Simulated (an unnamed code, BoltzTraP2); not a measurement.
# Mg2SO (invented, alpha-NaFeO2 type): deformation potentials from strained cells

What does a small strain do to the gap and valleys of Mg2SO (invented, alpha-NaFeO2 type)? The cell was relaxed beforehand at this level; its volume lies 6.2 % over that of the starting entry.

Program: the unnamed code. Level of theory: DFT PBE, scalar-relativistic, plane waves, PAW. Results are calculated unless marked as measured.

## (1) The structure

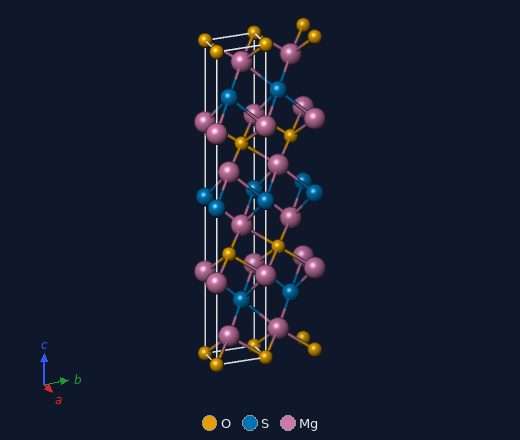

Start, viewed slightly off an axis; oxygen orange, sulfur blue, magnesium pink. 1×2×1 cells are drawn. This picture shows the conventional cell, with its axes. Bonds to atoms that aren't drawn are left out. Some periodic images of atoms are drawn too.

## (2) Tighter thresholds

The runs that follow take small differences, which need a base closer to rest than an ordinary relaxation gives.

Input file input.yaml:

```yaml
crystal:
  lattice:
    - [1.6831351481, 0.9717585308, 5.5460111718]
    - [-1.6831351481, 0.9717585308, 5.5460111718]
    - [0.0, -1.9435170617, 5.5460111717]
  atoms:
    - { symbol: O, position: [1.0, 0.0, 0.0] }
    - { symbol: S, position: [0.5, 0.5, 0.5] }
    - { symbol: Mg, position: [0.2614700829, 0.2614700829, 0.2614700829] }
    - { symbol: Mg, position: [0.7385299171, 0.7385299171, 0.7385299171] }
kpoints:
  mp_grid: { grid: [9, 9, 9] }
hamiltonian:
  xc: pbe
scf:
  occupations: { method: fixed }
output:
  forces: true
  stress: true
  eigenvalues: true
relax:
  adjacent_minimum: "off"
  f_tol: 0.001
  max_steps: 60
  cell: { stress_tol: 0.01 }
```

Started as:

```bash
dft run input.yaml --threads 2 --pin off --max-ram 5120MiB --backend cpu --events-out ev --progress --plain --runs-dir out
```

Numbers of over 12 decimals in the logs are rounded to 6 here.

Output:

```text
[...]
cell:  # Å, volume = 54.4308 Å³
    - [1.683092, 0.971733, 5.546753]
    - [-1.683092, 0.971733, 5.546753]
    - [0, -1.943467, 5.546753]
  atoms:
    - { symbol: O, position: [1.0, 5.551115123125783e-17, 5.551115123125783e-17] }
    - { symbol: S, position: [0.500000, 0.500000, 0.500000] }
    - { symbol: Mg, position: [0.261471, 0.261471, 0.261471] }
    - { symbol: Mg, position: [0.738529, 0.738529, 0.738529] }
[key lines of the parts left out:]
SCF converged after 6 iterations
Free energy (F): -5321.980665 eV
Fermi energy:    8.215284 eV
P = ⅓ Tr σ = 0.0012 GPa (0.012 kbar)
```

Run time: 4.6 s. Hardware: 2 threads of Intel Xeon 6975P-C (Granite Rapids), shared host; peak memory 0.44 GiB; 8.7 s of CPU time.

Little changed from the start: no atom moved by 0.005 Å and no cell edge by 0.1 %.

This step gave:

```
free energy                         : -5321.9807 eV
pressure                            : 0.001169 GPa
energy per atom                     : -1330.4952 eV
volume per atom                     : 13.61 Å³
VBM k                               : 0, 0, 0
CBM k                               : 0, 0, 0
gap on the ground-state mesh        : 0.9519 eV
direct gap on the ground-state mesh : 0.9519 eV
```

## (3) Curvature at the band edges

Central differences along 13 directions give the curvature at each extremum. Two step lengths are used, which the caption names.

Input file input.yaml:

```yaml
crystal:
  lattice:
    - [1.683091533, 0.9717333496, 5.546753128]
    - [-1.683091533, 0.9717333496, 5.546753128]
    - [0.0, -1.9434666994, 5.5467531279]
  atoms:
    - { symbol: O, position: [1.0, 0.0, 0.0] }
    - { symbol: S, position: [0.5, 0.5, 0.5] }
    - { symbol: Mg, position: [0.2614709177, 0.2614709177, 0.2614709177] }
    - { symbol: Mg, position: [0.7385290823, 0.7385290823, 0.7385290823] }
kpoints:
  mp_grid: { grid: [9, 9, 9] }
hamiltonian:
  xc: pbe
scf:
  occupations: { method: gaussian, width: 0.01 }
  n_extra_bands: 10
output:
  eigenvalues: true
  eigenstates:
    kpoints:
      - [0.0, 0.0, 0.0]
      - [0.002142979, -0.002142979, 0.0]
      - [0.001237249, 0.001237249, -0.002474499]
      - [0.007062345, 0.007062345, 0.007062345]
      - [0.002390182, -0.000640447, -0.001749735]
      - [0.000640447, -0.002390182, 0.001749735]
      - [0.006509147, 0.003478518, 0.004993832]
      - [-0.003478518, -0.006509147, -0.004993832]
      [... 98 more points cut here ...]
checkpoint:
  read: start.run
  write: ck
  compress: false
  write_wavefunctions: false
  write_every: 100000
```

Output:

```text
Warning: checkpoint.read: basis.xc_grid differs: saved 2, current 1 (points along each axis for each point of the dense box; where the key is left out runs that use forces, runs that use the stress, dielectric runs by a finite field, finite-displacement phonons, runs of phonons.displacement_patterns under a GGA or a meta-GGA, phonons by method: dfpt, dielectric runs by the response, runs on support functions, runs on [...]
[...]
--- Band table (eV; the first three rows and the last of 85) ---
  k-point 0: bands = [... 12 lower, 5.3377, 6.6240, 8.2153, 8.2153, 9.1672, 14.0766, 16.4832, 16.4832, ... 6 higher]
  k-point 1: bands = [... 12 lower, 5.2793, 6.5453, 7.3466, 8.0300, 9.7654, 14.7570, 15.8535, 16.6193, ... 6 higher]
  k-point 2: bands = [... 12 lower, 5.1369, 5.7197, 6.3138, 7.6174, 10.9654, 14.1897, 14.9897, 16.9078, ... 6 higher]
  k-point 84: bands = [... 12 lower, 5.2583, 5.2888, 7.4142, 7.9970, 11.5151, 14.2275, 14.8890, 16.2260, ... 6 higher]
[key lines of the parts left out:]
SCF converged after 7 iterations
Free energy (F): -5321.980695 eV
Fermi energy:    8.691315 eV
```

The job ended after 2.4 s (2 threads; peak memory 0.42 GiB; 4.5 s of CPU time).

Numbers from this step:

```yaml
gap: 0.9519 eV
least_direct_gap_at_the_extrema: 0.9519 eV
```

Principal masses from central differences at 0.008 and 0.03 1/Å; none where several bands meet, where no mass tensor could be fitted or where the gap at the point is too small for a parabola. Band extrema:

```
      band  point  k1  k2  k3  valleys in the zone  degeneracy  E - E_VBM (eV)  direct gap there (eV)  m1 (m_e)  m2 (m_e)  m3 (m_e)  DOS mass of one valley (m_e)  conductivity mass (m_e)  non-parabolicity (1/eV)
conduction      Γ   0   0   0                    1           1          0.9519                 0.9519     0.211     0.303     0.303                         0.268                    0.264                        -
   valence      Γ   0   0   0                    1           2               0                 0.9519         -         -         -                             -                        -                        -
```

The refined gap is 0.952 eV, within a few meV of the value on the ground-state mesh.

## (4) Strained cell: uniform, +0.5 %

Uniform scaling of the cell gives the volume potentials and the stiffness against it.

The cell differs from the one that the last finished run ended in (a 5.877 → 5.907 Å, b 5.877 → 5.907 Å, c 5.877 → 5.907 Å).

Input file input.yaml:

```yaml
crystal:
  lattice:
    - [1.6915069907, 0.9765920163, 5.5744868936]
    - [-1.6915069907, 0.9765920163, 5.5744868936]
    - [0.0, -1.9531840329, 5.5744868936]
  atoms:
    - { symbol: O, position: [1.0, 0.0, 0.0] }
    - { symbol: S, position: [0.5, 0.5, 0.5] }
    - { symbol: Mg, position: [0.2614709177, 0.2614709177, 0.2614709177] }
    - { symbol: Mg, position: [0.7385290823, 0.7385290823, 0.7385290823] }
kpoints:
  mp_grid: { grid: [9, 9, 9] }
hamiltonian:
  xc: pbe
scf:
  occupations: { method: gaussian, width: 0.01 }
  n_extra_bands: 8
output:
  forces: true
  stress: true
  eigenvalues: true
  eigenstates: { kpoints: [[0.0, 0.0, 0.0], [0.0, 0.0, 0.0]] }
  write_potential: true
  volumetric_format: npy
relax:
  adjacent_minimum: "off"
  f_tol: 0.002
  max_steps: 30
```

Output:

```text
[...]
--- Relaxed structure (3 steps of the walk, 3 accepted, 0 SCFs on fresh bases) ---
  F+E_penalty+E_count = -5321.97699677 eV   max|allowed force component| = 4.065e-7 eV/Å
  atoms:
    - { symbol: O, position: [1.0, -5.551115123125783e-17, 5.551115123125783e-17] }
    - { symbol: S, position: [0.5, 0.5, 0.500000] }
    - { symbol: Mg, position: [0.261363, 0.261363, 0.261363] }
    - { symbol: Mg, position: [0.738637, 0.738637, 0.738637] }
[key lines of the parts left out:]
SCF converged after 7 iterations
Free energy (F): -5321.976997 eV
Fermi energy:    8.470633 eV
P = ⅓ Tr σ = -1.4120 GPa (-14.120 kbar)
```

It took 4.4 s on 2 threads; peak memory 0.46 GiB; 8.4 s of CPU time.

Hardly anything moved in the relaxation; the energy changed by under 0.2 meV an atom.

From the run's Fermi level; bands 1 to 16 are filled. Levels at the listed points:

```
k1  k2  k3  band 14 (eV)  band 15 (eV)  band 16 (eV)  band 17 (eV)  band 18 (eV)  band 19 (eV)
 0   0   0         -2.01       -0.4632       -0.4632        0.4632         5.333         7.791
 0   0   0         -2.01       -0.4632       -0.4632        0.4632         5.333         7.791
```

The pressure is -1.41 GPa.

## (5) Strained cell: uniform, -0.5 %

The opposite sign, so that central differences cancel the even orders.

The cell differs from the one that the last finished run ended in (a 5.907 → 5.848 Å, b 5.907 → 5.848 Å, c 5.907 → 5.848 Å).

input.yaml, as its differences from that of step 4:

```diff
@@ -2,5 +2,5 @@
   lattice:
-    - [1.6915069907, 0.9765920163, 5.5744868936]
-    - [-1.6915069907, 0.9765920163, 5.5744868936]
-    - [0.0, -1.9531840329, 5.5744868936]
+    - [1.6746760754, 0.9668746828, 5.5190193624]
+    - [-1.6746760754, 0.9668746828, 5.5190193624]
+    - [0.0, -1.9337493659, 5.5190193623]
   atoms:
```

Output:

```text
[...]
Crystal: 4 atoms, lattice volume = 53.618 Å³
Basis set: ecut = 420 eV, 1075 PW (Γ), FFT grids on a1−a2, a2, −a2+a3, exchange–correlation on 48×80×48 points (8 copies of the dense FFT grid, shifted against one another)
Bands: 24, of which v1, the nominal top of the filled ones, is band 16 counted from 1 (15 counted from 0)
Symmetry: 12 space group operations
[...]
--- Relaxed structure (2 steps of the walk, 2 accepted, 0 SCFs on fresh bases) ---
  F+E_penalty+E_count = -5321.97687917 eV   max|allowed force component| = 4.170e-4 eV/Å
  atoms:
    - { symbol: O, position: [1.0, -5.551115123125783e-17, 0.0] }
    - { symbol: S, position: [0.500000, 0.500000, 0.5] }
    - { symbol: Mg, position: [0.261580, 0.261580, 0.261580] }
    - { symbol: Mg, position: [0.738420, 0.738420, 0.738420] }
[key lines of the parts left out:]
SCF converged after 6 iterations
Free energy (F): -5321.976879 eV
Fermi energy:    8.916279 eV
P = ⅓ Tr σ = 1.5099 GPa (15.099 kbar)
```

Wall time 3 s (2 threads); peak memory 0.45 GiB.

No atom moved by 0.005 Å in the relaxation.

From the run's Fermi level; bands 1 to 16 are filled. Levels at the listed points:

```
k1  k2  k3  band 14 (eV)  band 15 (eV)  band 16 (eV)  band 17 (eV)  band 18 (eV)  band 19 (eV)
 0   0   0        -2.125       -0.4888       -0.4888        0.4887         5.439         7.792
 0   0   0        -2.125       -0.4888       -0.4888        0.4887         5.439         7.792
```

The pressure is 1.51 GPa.

## (6) Strained cell: along x, +0.5 %

A stretch along x gives the potentials and stresses for that axis.

input.yaml, as its differences from that of step 5:

```diff
@@ -2,5 +2,5 @@
   lattice:
-    - [1.6746760754, 0.9668746828, 5.5190193624]
-    - [-1.6746760754, 0.9668746828, 5.5190193624]
-    - [0.0, -1.9337493659, 5.5190193623]
+    - [1.6915069907, 0.9717333496, 5.546753128]
+    - [-1.6915069907, 0.9717333496, 5.546753128]
+    - [0.0, -1.9434666994, 5.5467531279]
   atoms:
```

Output:

```text
[...]
Crystal: 4 atoms, lattice volume = 54.703 Å³
Basis set: ecut = 420 eV, 1075 PW (Γ), FFT grids on a1−a2, a2, −a2+a3, exchange–correlation on 48×80×48 points (8 copies of the dense FFT grid, shifted against one another)
Bands: 24, of which v1, the nominal top of the filled ones, is band 16 counted from 1 (15 counted from 0)
Symmetry: 4 space group operations
[...]
--- Relaxed structure (4 steps of the walk, 4 accepted, 0 SCFs on fresh bases) ---
  F+E_penalty+E_count = -5321.97997021 eV   max|allowed force component| = 8.183e-5 eV/Å
  atoms:
    - { symbol: O, position: [1.000000, -5.551115123125783e-17, 0.0] }
    - { symbol: S, position: [0.5, 0.5, 0.500000] }
    - { symbol: Mg, position: [0.260359, 0.260359, 0.263585] }
    - { symbol: Mg, position: [0.739641, 0.739641, 0.736415] }
[key lines of the parts left out:]
SCF converged after 6 iterations
Free energy (F): -5321.979970 eV
Fermi energy:    8.620458 eV
P = ⅓ Tr σ = -0.4729 GPa (-4.729 kbar)
```

Elapsed: 13 s, on 2 threads; peak memory 0.54 GiB.

Relaxation path:

```
step  energy less that of the first step (eV)  largest force component (eV/Å)
   1                                   0.0000                          0.0234
   2                                  -0.0001                          0.0173
   3                                  -0.0001                          0.0046
   4                                  -0.0002                          0.0001
```

The run keeps the 4 symmetry operations that it works with, so distortions that break them were not tested.

The relaxed structure:

```xyz
4
Lattice="1.6915 0.9717 5.5468 -1.6915 0.9717 5.5468 0.0000 -1.9435 5.5468" Properties=species:S:1:pos:R:3 pbc="T T T"
O     1.6915    0.9717    5.5468
S     0.0000    0.0000    8.3201
Mg    0.0000   -0.0063    4.3503
Mg    0.0000    0.0063   12.2899
```

From the run's Fermi level; bands 1 to 16 are filled. Levels at the listed points:

```
k1  k2  k3  band 14 (eV)  band 15 (eV)  band 16 (eV)  band 17 (eV)  band 18 (eV)  band 19 (eV)
 0   0   0        -2.037       -0.5145       -0.4696        0.4696         5.342         7.731
 0   0   0        -2.037       -0.5145       -0.4696        0.4696         5.342         7.731
```

From the first step to the last the energy fell by 0.000 eV, and the largest move was 0.006 Å (Mg4 and 1 other atom alike).

## (7) Strained cell: along x, -0.5 %

The same strain reversed: the difference of the two runs gives the linear term.

input.yaml, as its differences from that of step 6:

```diff
@@ -2,4 +2,4 @@
   lattice:
-    - [1.6915069907, 0.9717333496, 5.546753128]
-    - [-1.6915069907, 0.9717333496, 5.546753128]
+    - [1.6746760754, 0.9717333496, 5.546753128]
+    - [-1.6746760754, 0.9717333496, 5.546753128]
     - [0.0, -1.9434666994, 5.5467531279]
```

Output:

```text
[...]
Crystal: 4 atoms, lattice volume = 54.159 Å³
Basis set: ecut = 420 eV, 1075 PW (Γ), FFT grids on a1−a2, a2, −a2+a3, exchange–correlation on 48×80×48 points (8 copies of the dense FFT grid, shifted against one another)
Bands: 24, of which v1, the nominal top of the filled ones, is band 16 counted from 1 (15 counted from 0)
Symmetry: 4 space group operations
[...]
--- Relaxed structure (4 steps of the walk, 4 accepted, 0 SCFs on fresh bases) ---
  F+E_penalty+E_count = -5321.97997131 eV   max|allowed force component| = 1.345e-4 eV/Å
  atoms:
    - { symbol: O, position: [1.0, 1.1102230246251565e-16, 0.0] }
    - { symbol: S, position: [0.5, 0.5, 0.5] }
    - { symbol: Mg, position: [0.262555, 0.262555, 0.259403] }
    - { symbol: Mg, position: [0.737445, 0.737445, 0.740597] }
[key lines of the parts left out:]
SCF converged after 6 iterations
Free energy (F): -5321.979971 eV
Fermi energy:    8.785620 eV
P = ⅓ Tr σ = 0.4927 GPa (4.927 kbar)
```

Wall time 12 s (2 threads); peak memory 0.55 GiB.

Step by step:

```
step  energy less that of the first step (eV)  largest force component (eV/Å)
   1                                   0.0000                          0.0235
   2                                  -0.0001                          0.0175
   3                                  -0.0001                          0.0059
   4                                  -0.0001                          0.0001
```

Forces are held to the 4 operations that the run works with; a distortion that breaks them can't arise in this run.

The relaxed structure:

```xyz
4
Lattice="1.6747 0.9717 5.5468 -1.6747 0.9717 5.5468 0.0000 -1.9435 5.5468" Properties=species:S:1:pos:R:3 pbc="T T T"
O     1.6747    0.9717    5.5468
S     0.0000    0.0000    8.3201
Mg    0.0000    0.0061    4.3515
Mg    0.0000   -0.0061   12.2888
```

From the run's Fermi level; bands 1 to 16 are filled. Levels at the listed points:

```
k1  k2  k3  band 14 (eV)  band 15 (eV)  band 16 (eV)  band 17 (eV)  band 18 (eV)  band 19 (eV)
 0   0   0         -2.12       -0.5055       -0.4595        0.4595         5.404          7.76
 0   0   0         -2.12       -0.5055       -0.4595        0.4595         5.404          7.76
```

## (8) Strained cell: along z, +0.5 %

A stretch along z gives the potentials and stresses for that axis.

input.yaml, as its differences from that of step 7:

```diff
@@ -2,5 +2,5 @@
   lattice:
-    - [1.6746760754, 0.9717333496, 5.546753128]
-    - [-1.6746760754, 0.9717333496, 5.546753128]
-    - [0.0, -1.9434666994, 5.5467531279]
+    - [1.683091533, 0.9717333496, 5.5744868936]
+    - [-1.683091533, 0.9717333496, 5.5744868936]
+    - [0.0, -1.9434666994, 5.5744868936]
   atoms:
```

Output:

```text
[...]
Crystal: 4 atoms, lattice volume = 54.703 Å³
Basis set: ecut = 420 eV, 1075 PW (Γ), FFT grids on a1−a2, a2, −a2+a3, exchange–correlation on 48×80×48 points (8 copies of the dense FFT grid, shifted against one another)
Bands: 24, of which v1, the nominal top of the filled ones, is band 16 counted from 1 (15 counted from 0)
Symmetry: 12 space group operations
[...]
--- Relaxed structure (2 steps of the walk, 2 accepted, 0 SCFs on fresh bases) ---
  F+E_penalty+E_count = -5321.97981674 eV   max|allowed force component| = 5.193e-4 eV/Å
  atoms:
    - { symbol: O, position: [1.0, 5.551115123125783e-17, -5.551115123125783e-17] }
    - { symbol: S, position: [0.5, 0.5, 0.5] }
    - { symbol: Mg, position: [0.261433, 0.261433, 0.261433] }
    - { symbol: Mg, position: [0.738567, 0.738567, 0.738567] }
[key lines of the parts left out:]
SCF converged after 6 iterations
Free energy (F): -5321.979817 eV
Fermi energy:    8.633587 eV
P = ⅓ Tr σ = -0.4871 GPa (-4.871 kbar)
```

Run time: 3 s. Hardware: 2 threads; peak memory 0.44 GiB.

From the run's Fermi level; bands 1 to 16 are filled. Levels at the listed points:

```
k1  k2  k3  band 14 (eV)  band 15 (eV)  band 16 (eV)  band 17 (eV)  band 18 (eV)  band 19 (eV)
 0   0   0        -2.092       -0.4535       -0.4535        0.4534         5.394         7.821
 0   0   0        -2.092       -0.4535       -0.4535        0.4534         5.394         7.821
```

(Continued in part 2 of 2.)

[Launcher and loader lines and one remark on files are left out of these logs.]

[Logs are printed without paths, hosts, clocks, repeated set-up lines and the standing remarks that a program may print on its own settings, such as how far it seeks lower states.]

[Hosts, paths, dates, database ids (printed as entryN), source tags and the programs' standing remarks are cut or masked in the printed files.]
